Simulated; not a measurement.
# Sn2SeO (built on the sites of a database entry of SnSe): a soft mode frozen in

Wanted: the energy along a soft mode of Sn2SeO (built on the sites of a database entry of SnSe) and the structure at the end.

Method: DFT LDA, scalar-relativistic, plane waves, PAW.

The structure was built from a prototype and need not be the compound's stable phase.

### 1. Set-up

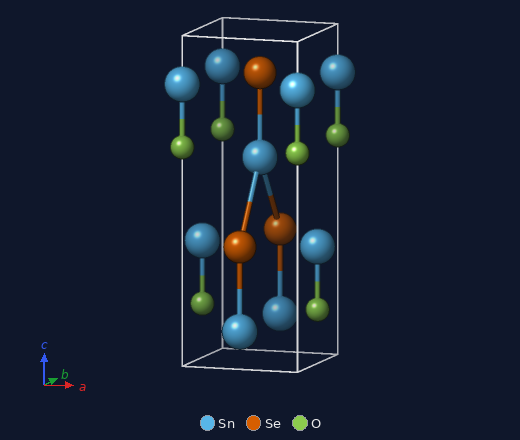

The starting structure, seen slightly off an axis (tin blue, selenium orange, oxygen green). This picture shows the conventional cell, with its axes. Some periodic images of atoms are drawn too.

### 2. Zone-centre response

The cell comes from relaxations at this level that are not shown. The zone centre is the only wavevector solved here; it holds the modes that light can see, as far as symmetry allows. No field response is asked, since the mesh shows no gap.

input.yaml

```yaml
crystal:
  lattice:
    - [1.9848302533, -5.3535176757, 0.0]
    - [1.9848302533, 5.3535176757, 0.0]
    - [0.0, 0.0, 3.8965696267]
  atoms:
    - { symbol: Sn, position: [0.8859245316, 0.1140754684, 0.25] }
    - { symbol: Sn, position: [0.1467730621, 0.8532269379, 0.75] }
    - { symbol: Se, position: [0.6299681495, 0.3700318505, 0.25] }
    - { symbol: O, position: [0.3373342566, 0.6626657434, 0.75] }
kpoints:
  mp_grid: { grid: [12, 12, 12] }
hamiltonian:
  xc: lda
scf:
  occupations: { method: methfessel_paxton, width: 0.2 }
output:
  eigenvalues: true
phonons:
  method: dfpt
```

The run is started by

```console
> dft run input.yaml --threads 8 --pin off --max-ram 14336MiB --backend cpu --events-out ev --progress --plain --runs-dir out
```

Numbers of over 12 decimals in the logs are rounded to 6 here.

The log of the run:

```text
zone centre: on kpoints.mp_grid the ground state, and the responses unless they are solved on pairs of k-points, stand on 301 of the mesh's 1728 k-points, reduced under 4 symmetry operations, with k and −k counted as one. Each operation leaves every solved displacement unchanged or reverses it
Engine: dft, aarch64-unknown-linux-gnu
Pseudopotentials: kind: paw
Pseudopotential: Sn, paw, valence charge 14, recommended cutoff 420 eV (normal), Sn.paw
Pseudopotential: Se, paw, valence charge 16, recommended cutoff 420 eV (normal), Se.paw
Pseudopotential: O, paw, valence charge 6, recommended cutoff 420 eV (normal), O.paw
Functional definition: SPW92
  exchange = slater_x
  correlation = pw_c
Crystal: 4 atoms, lattice volume = 82.809 Å³
Basis set: ecut = 420 eV, 1635 PW (Γ), exchange–correlation on 80×80×60 points (8 copies of the dense FFT grid, shifted against one another)
Bands: 30, of which v1, the nominal top of the filled ones, is band 25 counted from 1 (24 counted from 0)
Symmetry: 4 space group operations
k-points: 301 of 1728 (time reversal used)
Non-local potential: Sn, projectors of the file, l = 0: 2, l = 1: 2, l = 2: 2, l = 3: 2
Non-local potential: Se, projectors of the file, l = 0: 2, l = 1: 2, l = 2: 3, l = 3: 1
Non-local potential: O, projectors of the file, l = 0: 2, l = 1: 2, l = 2: 1
PAW form: soft (Blöchl's): semilocal exchange-correlation on the pseudo side does not see the compensation charge
PAW frozen core: Sn, regenerated for the run's functional, and the local potential with it (the file was generated under x = pbe(κ = 0.804, μ = 0.219515), c = pbe(β = 0.066725))
PAW frozen core: Se, regenerated for the run's functional, and the local potential with it (the file was generated under x = pbe(κ = 0.804, μ = 0.219515), c = pbe(β = 0.066725))
PAW frozen core: O, regenerated for the run's functional, and the local potential with it (the file was generated under x = pbe(κ = 0.804, μ = 0.219515), c = pbe(β = 0.066725))
PAW one-centre angular grid: Sn, 590 points (default); XC on 64 Gauss nodes
PAW one-centre angular grid: Se, 590 points (default); XC on 64 Gauss nodes
PAW one-centre angular grid: O, 110 points (default); XC on 64 Gauss nodes
Initial density: superposition of atomic densities (neutral atoms: chi_scale 0, normalization atom), corrected by the library's trained network
Initial wavefunctions: pseudopotential atomic-orbital guess
Functional: x = slater, c = lda
SCF iter   1: F=—  HF=-17697.152764 eV  |F-HF|=—  |Δ(HF+E_count)|=         —  Δρ=1.52e-2  dr2=2.01e-1  ethr=1.77e-3  ⟨swp⟩=6.3  Hψ=39427  notcnv=0
preconditioner: auto → Kerker (q_TF=auto, 2.508 Å⁻¹)  [metal: Δε(μ)=0.031 eV  Ē_g=16.939 eV  σ=0.200 eV  W_gap=0.13  n_scr=26 (ndim 8)  ℏωp=25.8 eV  f_vac=0.005  D(μ)=0.31/eV (n_scr^D=0)]
SCF iter   2: F=—  HF=-17697.121106 eV  |F-HF|=—  |Δ(HF+E_count)|=   3.17e-2  S|Δr|=    0.00e0  Δρ=6.52e-3  dr2=4.36e-2  ethr=4.02e-4  ⟨swp⟩=1.0  Hψ=11438  notcnv=0
SCF iter   3: F=—  HF=-17697.113181 eV  |F-HF|=—  |Δ(HF+E_count)|=   7.92e-3  S|Δr|=    0.00e0  Δρ=1.14e-3  dr2=1.53e-3  ethr=8.72e-5  ⟨swp⟩=2.0  Hψ=9996  notcnv=0
SCF iter   4: F=—  HF=-17697.112789 eV  |F-HF|=—  |Δ(HF+E_count)|=   3.92e-4  S|Δr|=    0.00e0  Δρ=2.80e-4  dr2=1.00e-4  ethr=3.05e-6  ⟨swp⟩=3.0  Hψ=16571  notcnv=0
SCF iter   5: F=—  HF=-17697.112733 eV  |F-HF|=—  |Δ(HF+E_count)|=   5.65e-5  S|Δr|=    0.00e0  Δρ=1.27e-4  dr2=2.45e-5  ethr=2.00e-7  ⟨swp⟩=2.0  Hψ=16379  notcnv=0
SCF iter   6: F=—  HF=-17697.112726 eV  |F-HF|=—  |Δ(HF+E_count)|=   6.94e-6  S|Δr|=    0.00e0  Δρ=5.11e-5  dr2=4.10e-6  ethr=4.90e-8  ⟨swp⟩=2.1  Hψ=16113  notcnv=0
SCF iter   7: F=—  HF=-17697.112725 eV  |F-HF|=—  |Δ(HF+E_count)|=   5.72e-7  S|Δr|=    0.00e0  Δρ=1.75e-5  dr2=4.57e-7  ethr=8.20e-9  ⟨swp⟩=2.0  Hψ=16412  notcnv=0
SCF iter   8: F=—  HF=-17697.112725 eV  |F-HF|=—  |Δ(HF+E_count)|=   1.06e-7  S|Δr|=    0.00e0  Δρ=5.65e-6  dr2=5.00e-8  ethr=9.13e-10  ⟨swp⟩=2.0  Hψ=16411  notcnv=0
SCF iter   9: F=—  HF=-17697.112725 eV  |F-HF|=—  |Δ(HF+E_count)|=   1.21e-8  S|Δr|=    0.00e0  Δρ=1.77e-6  dr2=6.62e-9  ethr=1.00e-10  ⟨swp⟩=2.0  Hψ=16396  notcnv=0
SCF iter  10: F=—  HF=-17697.112725 eV  |F-HF|=—  |Δ(HF+E_count)|=   1.47e-9  S|Δr|=    0.00e0  Δρ=6.13e-7  dr2=5.58e-10  ethr=1.32e-11  ⟨swp⟩=2.0  Hψ=15923  notcnv=0
SCF iter  11: F=—  HF=-17697.112725 eV  |F-HF|=—  |Δ(HF+E_count)|=  1.82e-10  S|Δr|=    0.00e0  Δρ=2.30e-7  dr2=9.84e-11  ethr=1.12e-12  ⟨swp⟩=2.0  Hψ=14902  notcnv=0
SCF iter  12: F=—  HF=-17697.112725 eV  |F-HF|=—  |Δ(HF+E_count)|=  2.55e-11  S|Δr|=    0.00e0  Δρ=9.15e-8  dr2=1.21e-11  ethr=1.00e-12  ⟨swp⟩=1.0  Hψ=8880  notcnv=0
SCF iter  13: F=-17697.112725 eV  HF=-17697.112725 eV  |F-HF|=0.00e0  |Δ(HF+E_count)|=  7.28e-12  S|Δr|=    0.00e0  Δρ=3.08e-8  dr2=1.24e-12  ethr=1.00e-12  ⟨swp⟩=8.4  Hψ=40997  notcnv=0
SCF 1 converged in 13 iterations: F = -17697.112725 eV  dr2 = 1.24e-12
  greatest PAW one-centre occupation: 1.000 electrons in one spin orbital (limit 2), on the Se atom at site 2 (counted from 0), in its partial waves of l = 2
DFPT response loops at Γ: preconditioner auto → Kerker (q_TF=auto, 2.508 Å⁻¹) (partly filled bands, converged f_vac=0.002); β = 1.00, the filter's whole step (`scf.mixing.beta` (0.50) is not read by the response loops under this deck's `scf.mixing.preconditioner`; to damp them name `kerker` or `kerker_dos`, under which they read `scf.mixing.beta`, and type it under 1.00, their step now; both keys bind the ground state too); Broyden in place of MSR1
SCF converged after 13 iterations
Stability not checked: this state was not tested for a lower state beside it, because cold or Methfessel-Paxton smearing, or corrected tetrahedra, fill the levels in a way that the test cannot read (fill_not_monotonic; see scf.lower_state_search)
Free energy (F): -17697.112725 eV
Harris-Foulkes:  -17697.112725 eV  (|F-HF|=0.00e0)
Internal energy: -17697.115269 eV  (E = F + TS)
E sigma→0 (E₀):  -17697.113361 eV
Entropy (-TS):   0.002544 eV (0.636 meV/atom)
Fermi energy:    10.220135 eV
--- Per-component energies (eV) ---
  E_band       = -536.079688
  E_kinetic    = 666.739439
  E_local      = -4414.705914  (includes V_loc(G=0)·N_el)
  E_nonlocal   = -595.720285
  E_hartree    = 2361.740507
  E_xc         = -936.084711
  E_vxc        = -390.980243  (∫ρ·V_xc dr)
  E_paw        = -9958.405928  (= ΣΔE_a)
  E_vpaw       = -524.895445  (= ΣTr[D̂ρ^β])
  E_aug_tail   = 0.001719  (compensation charges beyond the density's cutoff)
  E_ewald      = -4823.844175
  E_core_change = 3.164080  (= ΣΔE_core)
  E_smearing   = 0.002544  (= −TS)
  E_closure    = 0.000000  (closes the sum)
  Σ components = -17697.112725   (vs F -17697.112725, Δ=0.00e0)
--- Band table (eV; the first three rows and the last of 301) ---
  k-point 0: bands = [... 21 lower, 6.0492, 7.1378, 7.7439, 8.5230, 13.2970, 13.4132, 14.1353, 14.2510, ... 1 higher]
  k-point 1: bands = [... 21 lower, 6.1183, 7.1701, 7.7522, 8.6114, 13.3491, 13.3661, 13.8828, 14.3000, ... 1 higher]
  k-point 2: bands = [... 21 lower, 6.3994, 7.2621, 7.7763, 8.8352, 12.9119, 13.1692, 13.9565, 14.1130, ... 1 higher]
  k-point 300: bands = [... 21 lower, 7.5266, 7.5329, 8.4814, 8.9778, 11.5119, 11.8538, 12.1433, 12.5128, ... 1 higher]
--- Phonons (Γ-DFPT): 12 representative perturbations + reference, on 301 of 1728 k-points (Σ response iterations 38) ---
  k mesh reduced under 4 symmetry operations, with k and −k counted as one. Each operation leaves every solved displacement unchanged or reverses it
  ASR residual: 1.354e-5 → 0.000e0 eV/Å²; symmetrization residual: 3.585e-6 eV/Å²
  ASR residual per site (eV/Å²): 9.76e-6 1.10e-5 5.61e-6 1.35e-5
  Γ frequencies (cm⁻¹): -177.91 -169.21 0.00 0.00 0.00 98.92 99.19 100.14 134.44 149.66 153.20 474.78
  non-analytic LO–TO correction: not included (Born effective charges unavailable; polar crystals: no LO–TO splitting at Γ)
```

Run time: 4.6 min. Hardware: 8 threads of Arm Neoverse N1, shared host; peak memory 2.8 GiB.

The column dr2 measures how far the density is from self-consistency, as an energy; F and HF (Harris–Foulkes) agree once it is small.

Numbers from this step:

| Property | Result |
| --- | --- |
| volume per atom | 20.70 Å³ |
| gap on the k-mesh | 0 eV |
| sum-rule residual before enforcement | 1.35e-5 eV/Å² |
| point group | mm2 |
| highest optical mode at the zone centre (no LO-TO term) | 474.8 cm⁻¹ |
| lowest optical zone-centre mode | -177.9 cm⁻¹ |

Patterns of degenerate modes are one choice out of their space. Modes at Γ, with each element's share of the kinetic energy (negative means imaginary):

```tsv
mode	frequency (cm⁻¹)	symmetry	Sn %	Se %	O %
1	-177.9	B1	30	4	66
2	-169.2	B2	31	3	66
3	0.0	acoustic	71	24	5
4	0.0	acoustic	71	24	5
5	0.0	acoustic	71	24	5
6	98.9	B1	55	16	28
7	99.2	A1	50	46	4
8	100.1	B2	73	2	25
9	134.4	A1	68	30	2
10	149.7	B1	43	56	0
11	153.2	B2	24	71	4
12	474.8	A1	10	0	89
```

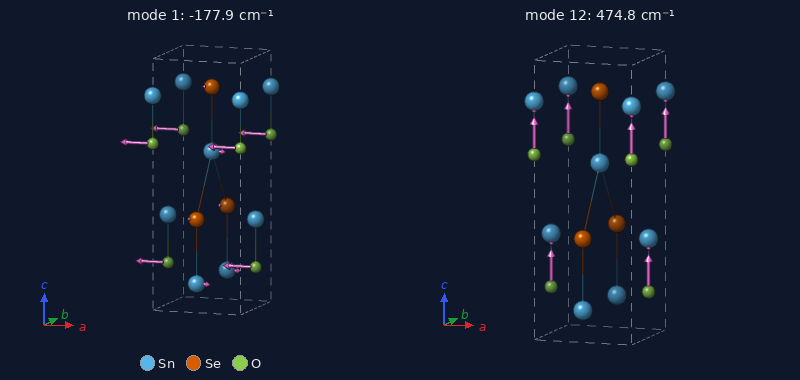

Displacement patterns of modes 1 and 12 at Γ; arrows are exaggerated. Some periodic images of atoms are drawn too.

Before it was imposed, the acoustic sum rule was missed by 1.4e-5 eV/Å². Small misses are needed for a sound result but don't prove that mesh and cutoff are converged. The lowest optical mode is imaginary, 177.9i cm⁻¹, so the energy falls along it.

### 3. The mode frozen in, largest atomic shift 0 Å

The mode followed lies at Γ with frequency 177.9i cm⁻¹, the softest among the wavevectors solved. At small amplitude the distorted cell has space group no. 8 by a symmetry search on the positions. The undistorted cell that holds it gives the zero of energy on the same k mesh.

input.yaml: that of step 2 with these lines changed.

```diff
@@ -17,4 +17,4 @@
 output:
+  forces: true
+  stress: true
   eigenvalues: true
-phonons:
-  method: dfpt
```

The log of the run:

```text
[...]
Crystal: 4 atoms, lattice volume = 82.809 Å³
Basis set: ecut = 420 eV, 1635 PW (Γ)
Bands: 30, of which v1, the nominal top of the filled ones, is band 25 counted from 1 (24 counted from 0)
Symmetry: 4 space group operations
[...]
k-points: 301 of 1728 (time reversal used)
[...]
k-point 0: bands = [... 21 lower, 6.0492, 7.1378, 7.7439, 8.5229, 13.2970, 13.4132, 14.1353, 14.2510, ... 1 higher]
  k-point 1: bands = [... 21 lower, 6.1183, 7.1701, 7.7523, 8.6113, 13.3491, 13.3661, 13.8828, 14.3001, ... 1 higher]
  k-point 2: bands = [... 21 lower, 6.3994, 7.2622, 7.7763, 8.8352, 12.9119, 13.1692, 13.9565, 14.1130, ... 1 higher]
  k-point 300: bands = [... 21 lower, 7.5266, 7.5329, 8.4814, 8.9778, 11.5120, 11.8538, 12.1433, 12.5128, ... 1 higher]
[key lines of the parts left out:]
SCF converged after 8 iterations
Free energy (F): -17697.112725 eV
Fermi energy:    10.220136 eV
P = ⅓ Tr σ = -0.0032 GPa (-0.032 kbar)
```

Run time: 17 s. Hardware: 8 threads; peak memory 0.83 GiB; 2.2 min of CPU time.

This step gave:

```yaml
pressure: -0.003186 GPa
energy_from_the_undistorted_cell: 0 meV/atom
```

The run ends at a pressure of 0.00 GPa, with forces up to 5.6e-4 eV/Å.

### 4. The mode frozen in, largest atomic shift 0.6 Å

The atoms are moved along the unstable eigenvector, the largest shift by 0.6 Å, with the cell fixed.

input.yaml, the sections that differ from step 3:

```yaml
crystal:
  lattice:
    - [1.9848302533, -5.3535176757, 0.0]
    - [1.9848302533, 5.3535176757, 0.0]
    - [0.0, 0.0, 3.8965696267]
  atoms:
    - { symbol: Sn, position: [0.8859245316, 0.1140754684, 0.2874418256] }
    - { symbol: Sn, position: [0.1467730621, 0.8532269379, 0.7442458248] }
    - { symbol: Se, position: [0.6299681495, 0.3700318505, 0.2335624538] }
    - { symbol: O, position: [0.3373342566, 0.6626657434, 0.5960184066] }
# kpoints, hamiltonian, scf, output: as in step 3
```

The log of the run:

```text
[...]
Crystal: 4 atoms, lattice volume = 82.809 Å³
Basis set: ecut = 420 eV, 1635 PW (Γ)
Bands: 30, of which v1, the nominal top of the filled ones, is band 25 counted from 1 (24 counted from 0)
Symmetry: 2 space group operations
[...]
k-points: 476 of 1728 (time reversal used)
[...]
k-point 0: bands = [... 21 lower, 6.2809, 6.6974, 7.6694, 8.5991, 12.9995, 13.2483, 14.2247, 14.5461, ... 1 higher]
  k-point 1: bands = [... 21 lower, 6.4372, 6.7422, 7.6878, 8.6767, 12.8632, 13.3901, 14.1626, 14.3235, ... 1 higher]
  k-point 2: bands = [... 21 lower, 6.6696, 6.8777, 7.7323, 8.8778, 12.4415, 13.4704, 13.9329, 14.0603, ... 1 higher]
  k-point 475: bands = [... 21 lower, 7.0473, 7.7837, 8.6287, 9.3184, 11.4962, 11.8076, 11.8709, 12.5763, ... 1 higher]
[key lines of the parts left out:]
SCF converged after 9 iterations
Free energy (F): -17697.405107 eV
Fermi energy:    10.209493 eV
P = ⅓ Tr σ = 0.7092 GPa (7.092 kbar)
```

Elapsed: 35 s, on 8 threads; peak memory 1.1 GiB; 4.6 min of CPU time.

Numbers from this step:

```
pressure                         : 0.7092 GPa
energy from the undistorted cell : -73.08 meV/atom
```

The energy, extrapolated to zero smearing, is -73.08 meV/atom against the undistorted cell.

The run ends at a pressure of 0.71 GPa, with forces up to 0.86 eV/Å.

### 5. Energy along the mode, all amplitudes (two of the runs are shown above)

An imaginary frequency means negative curvature, so the energy should fall and then rise again as anharmonic terms take over.

Numbers from this step:

```yaml
depth_at_the_lowest_point_sampled: 73.08 meV/atom
largest_atomic_shift_at_that_point: 0.6 Å
```

Energy from the parent against largest atomic shift:

```tsv
largest atomic shift (Å)	energy from the parent (meV/atom)
0.000	0
0.040	-0.56
0.080	-2.22
0.140	-6.69
0.220	-15.8
0.320	-31.0
0.450	-52.7
0.600	-73.1
```

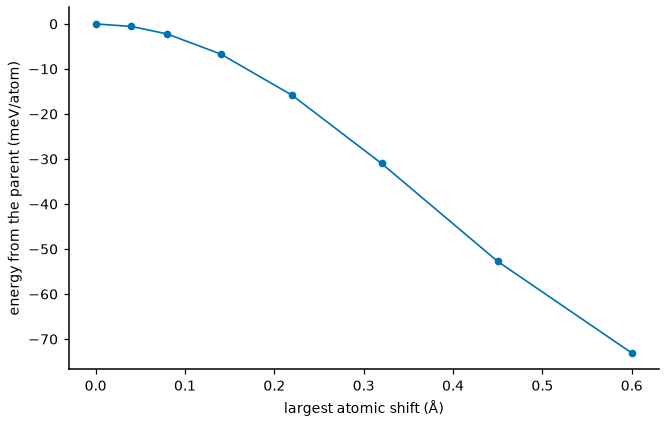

Energy from the parent, plotted against largest atomic shift.

Displacement at unit largest shift by atom:

```tsv
atom	x (Å)	y (Å)	z (Å)	size
Sn1	0.00	0.00	0.24	0.24
Sn2	0.00	0.00	-0.04	0.04
Se3	0.00	0.00	-0.11	0.11
O4	0.00	0.00	-1.00	1.00
```

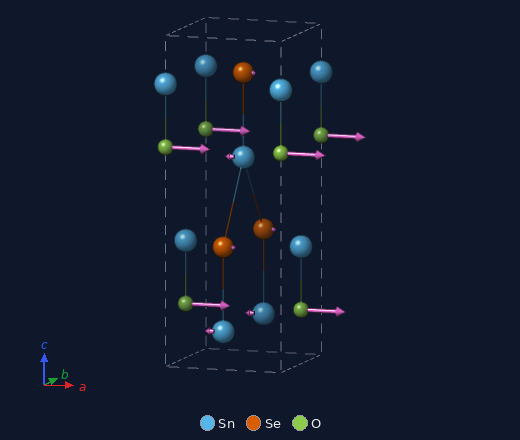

Displacement at unit largest shift as arrows, the longest 1 Å. Some periodic images of atoms are drawn too.

The lowest of the steps tried is the last one, at 0.6 Å, 73.1 meV/atom below the parent; the bottom of the well need not coincide with a step.

(Part 1 of 3 ends here.)

[Logs are printed without paths, hosts, clocks, repeated set-up lines and the standing remarks that a program may print on its own settings, such as how far it seeks lower states.]

[Hosts, paths, dates, database ids (printed as entryN), source tags and the programs' standing remarks are cut or masked in the printed files.]
